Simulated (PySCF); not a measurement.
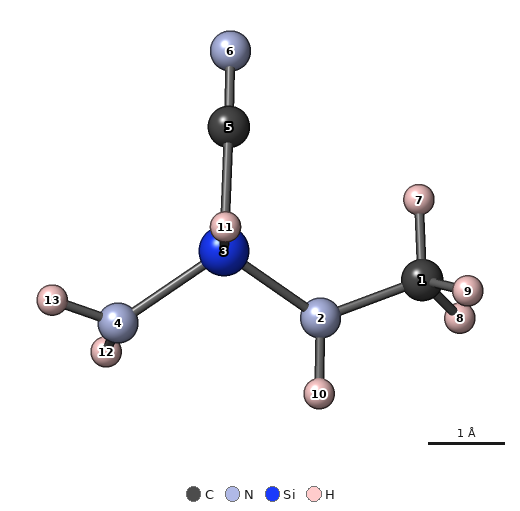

*The input geometry (ball-and-stick view, seen at a tilt; atoms are numbered from 1 in the order of the input).*

# NMR shielding calculation of C$_{2}$H$_{7}$N$_{3}$Si

C$_{2}$H$_{7}$N$_{3}$Si, computed with GIAO B97-D/cc-pVDZ NMR shielding, non-relativistic, gas phase (PySCF 2.14.0).

Some settings of this run were made unusual or wrong on purpose. The geometry comes from this level: GFN2-xTB. Figures and captions count atoms from 1; the log counts them from 0 in places.

Input:
```
{"job": {"kind": "nmr", "xc": "B97-D", "basis": "cc-pVDZ", "pop": false, "grid": 0, "scf": {"max_cycle": 77}}, "charge": 0, "multiplicity": 1}
C     -1.956353     0.137715    -0.154053
N     -0.607352     0.564253    -0.442304
Si     0.760967     0.095805     0.477691
N      2.108971     0.690353    -0.408075
C      0.594912    -1.774306     0.561426
N      0.512190    -2.915786     0.615586
H     -1.931716    -0.889243     0.205298
H     -2.561383     0.173679    -1.061796
H     -2.440113     0.758599     0.608502
H     -0.582673     1.480107    -0.865009
H      0.927805     0.558747     1.859710
H      2.143471     0.536666    -1.402853
H      3.026887     0.583899    -0.011849
```

The first line tells a small driver script what to run in PySCF; the rest is the geometry in Å.

Run as:
```bash
OMP_NUM_THREADS=1 python <driver script> task.json out
```

What the program printed:
```
final grid: 11328 points
cycle   1  E = -533.8862507705  dE =  5.843e-01  |g| = 7.350e-01  |ddm| = 7.024e+00
cycle   2  E = -533.4935613056  dE =  3.927e-01  |g| = 1.473e+00  |ddm| = 3.042e+00
cycle   3  E = -533.9738281844  dE = -4.803e-01  |g| = 4.089e-01  |ddm| = 2.058e+00
cycle   4  E = -534.0107018541  dE = -3.687e-02  |g| = 1.081e-01  |ddm| = 5.335e-01
cycle   5  E = -534.0134036567  dE = -2.702e-03  |g| = 2.818e-02  |ddm| = 1.833e-01
cycle   6  E = -534.0135981795  dE = -1.945e-04  |g| = 7.680e-03  |ddm| = 5.209e-02
cycle   7  E = -534.0136118093  dE = -1.363e-05  |g| = 2.335e-03  |ddm| = 1.528e-02
cycle   8  E = -534.0136130088  dE = -1.199e-06  |g| = 7.288e-04  |ddm| = 4.293e-03
cycle   9  E = -534.0136131296  dE = -1.208e-07  |g| = 1.908e-04  |ddm| = 1.316e-03
cycle  10  E = -534.0136131392  dE = -9.598e-09  |g| = 3.913e-05  |ddm| = 4.076e-04
cycle  11  E = -534.0136131394  dE = -2.724e-10  |g| = 2.670e-05  |ddm| = 1.195e-04
converged SCF energy = -534.0136131394

GIAO shielding tensors (ppm)
atom      isotropic    diamagn.    paramagn.     s11        s22        s33       span
  0 C      164.622     244.573     -79.951    142.215    158.171    193.480     51.264
  1 N      245.034     310.970     -65.935    209.789    254.400    270.914     61.124
  2 Si     466.465     885.019    -418.555    426.855    449.276    523.263     96.408
  3 N      254.183     307.580     -53.397    225.128    266.250    271.172     46.044
  4 C       85.344     263.494    -178.150    -14.587    -14.177    284.796    299.383
  5 N      -29.128     340.886    -370.015   -204.451   -183.023    300.088    504.539
  6 H       28.856      31.663      -2.807     24.586     28.642     33.340      8.754
  7 H       29.102      28.863       0.239     24.476     27.122     35.708     11.233
  8 H       29.011      29.114      -0.102     23.929     27.070     36.036     12.107
  9 H       31.849      32.437      -0.588     22.784     31.859     40.905     18.121
 10 H       26.882      31.160      -4.278     23.749     24.344     32.554      8.805
 11 H       31.520      31.060       0.460     24.916     28.564     41.080     16.164
 12 H       31.748      29.033       2.714     25.016     27.561     42.666     17.651
```

What the run reported:

| quantity | value |
| --- | --- |
| outcome | converged |
| total energy | −534.013613 hartree |
| HOMO | −5.56 eV |
| LUMO | −0.86 eV |
| dipole moment | 3.84 D |
| isotropic shielding, C | 85.3 to 164.6 ppm |
| isotropic shielding, N | −29.1 to 254.2 ppm |
| isotropic shielding, Si | 466.5 ppm |
| isotropic shielding, H | 26.9 to 31.8 ppm |
| hardware | 1 CPU thread, shared host |
| wall time | 8.2 s |
| peak memory | 0.49 GiB |

What went wrong:

Some settings of this run were drawn to be unusual or wrong; see grid = 0. It converged; results that depend on the unusual settings are not reference values.

Hardware: one thread of Arm Neoverse V1. The machine was shared with other jobs.
